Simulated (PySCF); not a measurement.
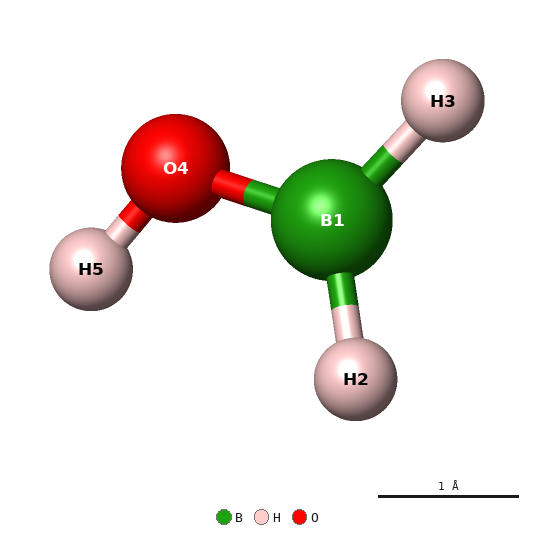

Numbered structure. Computed geometry: PBE0-D4/def2-TZVP optimisation. No frequency run is at hand to confirm it as a minimum.

Estimate the angles H2–B1–H3, H2–B1–O4, H3–B1–O4, B1–O4–H5.

| angle | degrees |
| --- | --- |
| H2–B1–H3 | 122.6 |
| H2–B1–O4 | 120.6 |
| H3–B1–O4 | 116.8 |
| B1–O4–H5 | 113.5 |

Time and hardware: the PBE0-D4/def2-TZVP relaxation behind this (5 atoms in its input) took 8.4 s on 4 threads of Arm Neoverse V1. The host was shared, so the time is rough.
